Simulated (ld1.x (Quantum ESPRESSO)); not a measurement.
# Nd: generating and testing a TM potential

Task: generate the file, and judge it by its errors in other configurations, its logarithmic derivatives, its ghosts and its cutoff.

Program: ld1.x (Quantum ESPRESSO) 7.5. Reference atom: PBE, scalar-relativistic, spherical and spin-unpolarised. All values are calculated.

## Step 1: Settings

Typed settings, in words:

```json
{
  "element": "neodymium (Nd, Z = 60)",
  "type": "norm-conserving Troullier–Martins (Kleinman–Bylander form)",
  "frozen core": "[Xe]",
  "valence charge": "6",
  "reference configuration": "4f4 5d0 6s2 6p0",
  "partial waves": "6s (bound): rc 3.50 bohr; 5d (bound, empty): rc 3.70 bohr; 4f (bound): rc 1.50 bohr; 6p (bound, empty): rc 3.35 bohr",
  "local potential": "the p channel",
  "core correction": "Bessel-smoothed model core inside 0.95 bohr"
}
```

The nodes and maxima of the atom's own shells, from an earlier all-electron run, set the scale for the radii.

All-electron outer shells of the reference configuration (PBE, scalar-relativistic, ld1.x):

| shell | level (eV) | outermost node (bohr) | outermost maximum (bohr) |
| --- | --- | --- | --- |
| 5s | -40.46 | 0.72 | 1.32 |
| 5p | -22.09 | 0.77 | 1.50 |
| 6s | -3.50 | 1.77 | 3.78 |
| 5d | -1.92 | 0.88 | 2.24 |
| 4f | -1.75 | – | 0.67 |
| 6p | -1.23 | 2.14 | 5.04 |

## Step 2: Generation

File Nd.in:

```
 &input
   title='Nd', zed=60., rel=1, dft='PBE', iswitch=3,
   config='[Xe] 4f4 5d0 6s2 6p0',
   nld=4, rlderiv=4.00, eminld=-2.0, emaxld=5.0, deld=0.02
 /
 &inputp
   pseudotype=2, tm=.true., lloc=1,
   nlcc=.true., new_core_ps=.true., rcore=0.95,
   file_pseudopw='Nd.UPF', file_wfcaegen='ae.wfc', file_wfcncgen='nc.wfc', file_beta='beta', file_chi='chi'
 /
4
6S  1  0   2.00   0.00  3.50  3.50  0.0
5D  3  2   0.00   0.00  3.70  3.70  0.0
4F  4  3   4.00   0.00  1.50  1.50  0.0
6P  2  1   0.00   0.00  3.35  3.35  0.0
 &test
   configts(1)='4f4 5d0 6s2 6p0'
 /
```

The run is started by

```bash
$ ld1.x < Nd.in > Nd.out
```

The output, Nd.out (without the banner and most projector matrices):

```text
     Program LD1 v.7.5
     --------------------------- All-electron run ----------------------------

     Nd
     scalar relativistic calculation

     atomic number is 60.00
     dft =PBE   lsd =0 sic =0 latt =0  beta=0.20 tr2=1.0E-14
     Exchange-correlation= PBE
                           (   1   4   3   4   0   0   0)
     mesh =1257 r(mesh) = 100.04854 a.u. xmin = -7.00 dx = 0.01250
     1 Ry =  13.60569312 eV, c = 137.03599908

     n l     nl                  e(Ry)          e(Ha)          e(eV)
     1 0     1S 1( 2.00)     -3190.1189     -1595.0594    -43403.7785
     2 0     2S 1( 2.00)      -515.9784      -257.9892     -7020.2431
     2 1     2P 1( 6.00)      -461.2298      -230.6149     -6275.3515
     3 0     3S 1( 2.00)      -111.9436       -55.9718     -1523.0700
     3 1     3P 1( 6.00)       -94.6801       -47.3401     -1288.1884
     4 0     4S 1( 2.00)       -22.2614       -11.1307      -302.8824
     4 1     4P 1( 6.00)       -16.6084        -8.3042      -225.9694
     3 2     3D 1(10.00)       -70.7413       -35.3706      -962.4844
     5 0     5S 1( 2.00)        -2.9740        -1.4870       -40.4628
     5 1     5P 1( 6.00)        -1.6235        -0.8117       -22.0885
     4 2     4D 1(10.00)        -8.5754        -4.2877      -116.6739
     4 3     4F 1( 4.00)        -0.1287        -0.0644        -1.7511
     5 2     5D 1( 0.00)        -0.1409        -0.0705        -1.9173
     6 0     6S 1( 2.00)        -0.2574        -0.1287        -3.5017
     6 1     6P 1( 0.00)        -0.0905        -0.0453        -1.2318

     final scf error:  2.0E-15 reached in  33 iterations

     Etot =  -19247.976099 Ry,   -9623.988049 Ha, -261882.056035 eV

     Ekin =   20487.125564 Ry,   10243.562782 Ha,  278741.543393 eV
     Encl =  -46749.361189 Ry,  -23374.680594 Ha, -636057.462031 eV
     Eh   =    7458.516287 Ry,    3729.258143 Ha,  101478.283748 eV
     Exc  =    -444.256760 Ry,    -222.128380 Ha,   -6044.421145 eV

     normalization and overlap integrals

     s(1S/1S) =  1.000000  <r> =   0.0236  <r2> =    0.0008  r(max) =   0.0151
     s(2S/2S) =  1.000000  <r> =   0.1010  <r2> =    0.0120  r(max) =   0.0857
     s(2P/2P) =  1.000000  <r> =   0.0888  <r2> =    0.0096  r(max) =   0.0693
     s(3S/3S) =  1.000000  <r> =   0.2663  <r2> =    0.0810  r(max) =   0.2449
     s(3P/3P) =  1.000000  <r> =   0.2645  <r2> =    0.0811  r(max) =   0.2389
     s(4S/4S) =  1.000000  <r> =   0.6073  <r2> =    0.4161  r(max) =   0.5659
     s(4P/4P) =  1.000000  <r> =   0.6431  <r2> =    0.4703  r(max) =   0.5875
     s(3D/3D) =  1.000000  <r> =   0.2417  <r2> =    0.0688  r(max) =   0.1956
     s(5S/5S) =  1.000000  <r> =   1.4729  <r2> =    2.4409  r(max) =   1.3240
     s(5P/5P) =  1.000000  <r> =   1.7289  <r2> =    3.3995  r(max) =   1.5003
     s(4D/4D) =  1.000000  <r> =   0.7070  <r2> =    0.5802  r(max) =   0.6176
     s(4F/4F) =  1.000001  <r> =   1.1296  <r2> =    1.8440  r(max) =   0.6657
     s(5D/5D) =  1.000000  <r> =   3.3226  <r2> =   13.7749  r(max) =   2.2382
     s(6S/6S) =  1.000000  <r> =   4.4360  <r2> =   22.3352  r(max) =   3.7835
     s(6P/6P) =  1.000000  <r> =   6.1391  <r2> =   43.2793  r(max) =   5.0438

     ------------------------ End of All-electron run ------------------------

     --------------------- Generating NC pseudopotential ---------------------

      Generating local pot.: lloc=1, matching radius rcloc =   3.3500

      Computing core charge for nlcc:

       r > 0.96 : true rho core
      Core charge pseudized with two Bessel functions
      Integrated core pseudo-charge :  30.53

      Wfc   6S  rcut= 3.510  Using Troullier-Martins method

      Wfc   5D  rcut= 3.690  Using Troullier-Martins method

      Wfc   4F  rcut= 1.500  Using Troullier-Martins method

     ------------------- End of pseudopotential generation -------------------

     [... the all-electron block is printed once more ...]


     Computing logarithmic derivative in   4.00252
     Computing logarithmic derivative in   4.00252
     Computing the partial wave expansion
     R is outside the sphere for l=    0 j= 0.00
       no projector for channel:   1
     R is outside the sphere for l=    2 j= 0.00
     R is outside the sphere for l=    3 j= 0.00

     ---------------------- Testing the pseudopotential ----------------------

     Nd
     scalar relativistic calculation

     atomic number is 60.00   valence charge is  6.00
     dft =PBE   lsd =0 sic =0 latt =0  beta=0.20 tr2=1.0E-14
     mesh =1257 r(mesh) = 100.04854 xmin = -7.00 dx = 0.01250

     n l     nl             e AE (Ry)        e PS (Ry)    De AE-PS (Ry)
     4 3     4F   1( 4.00)       -0.12871       -0.12870       -0.00001
     3 2     5D   1( 0.00)       -0.14092       -0.14092        0.00000
     1 0     6S   1( 2.00)       -0.25737       -0.25737        0.00000
     2 1     6P   1( 0.00)       -0.09054       -0.09054        0.00000

     eps = 3.4E-16  iter =  9

     Etot =  -19247.976099 Ry,   -9623.988049 Ha, -261882.056035 eV
     Etotps =   -97.448266 Ry,     -48.724133 Ha,   -1325.851207 eV

     Ekin =      79.919766 Ry,      39.959883 Ha,    1087.363808 eV
     Encl =     -40.043325 Ry,     -20.021663 Ha,    -544.817197 eV
     Ehrt =      17.871652 Ry,       8.935826 Ha,     243.156214 eV
     Ecxc =     -89.457538 Ry,     -44.728769 Ha,   -1217.131814 eV
     (Ecc =     -78.914269 Ry,     -39.457134 Ha,   -1073.683324 eV)
     Epseu=     -65.738820 Ry,     -32.869410 Ha,    -894.422218 eV

     ---------------------- End of pseudopotential test ----------------------
```

Wall time 2.3 s (1 thread of Neoverse-V1, shared host). (Generation and the later configuration tests together.)

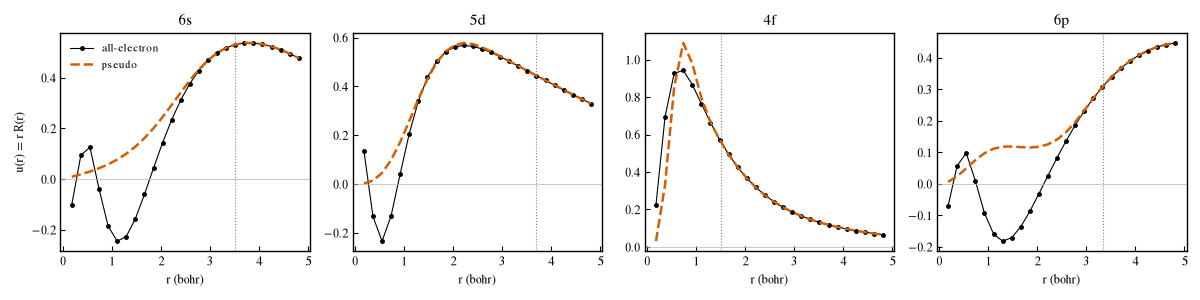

All-electron and pseudo partial waves (6s, 5d, 4f, 6p), with the matching radii dotted. The curves join 26 sampled radii, too few to resolve the innermost nodes.

(Continued in part 2 of 2.)
